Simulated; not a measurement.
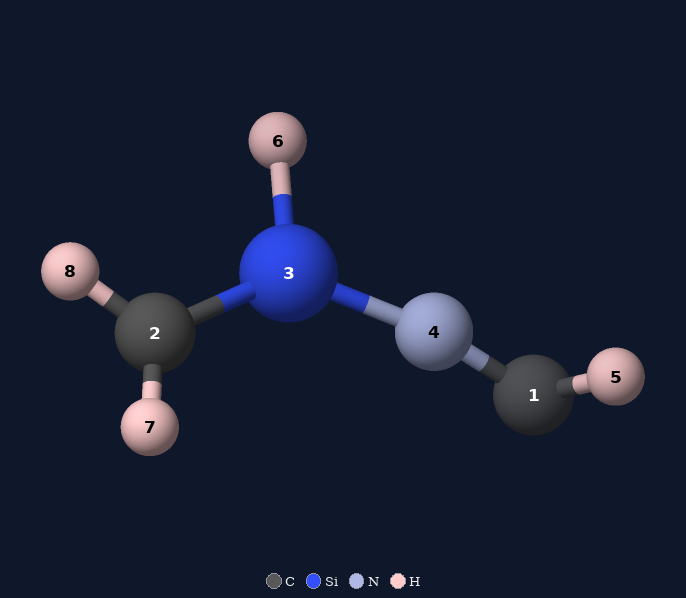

The atoms are numbered. State: charge −1, singlet. Computed geometry: PBE0-D4/def2-TZVPD optimisation. No frequency run is at hand to confirm it as a minimum.

Estimate the angles N4–C1–H5, Si3–C2–H7, Si3–C2–H8, H7–C2–H8, C2–Si3–N4, C2–Si3–H6, N4–Si3–H6, C1–N4–Si3.

```json
{"angle": "N4–C1–H5", "degrees": "108.9"}
{"angle": "Si3–C2–H7", "degrees": "125.2"}
{"angle": "Si3–C2–H8", "degrees": "118.2"}
{"angle": "H7–C2–H8", "degrees": "116.6"}
{"angle": "C2–Si3–N4", "degrees": "131.6"}
{"angle": "C2–Si3–H6", "degrees": "117.4"}
{"angle": "N4–Si3–H6", "degrees": "110.9"}
{"angle": "C1–N4–Si3", "degrees": "165.9"}
```

Cost: the PBE0-D4/def2-TZVPD run behind this (8 atoms in its input) took 34 s of wall time on 2 threads of AMD EPYC 9B45. The host was shared with other jobs. The program was a development build.
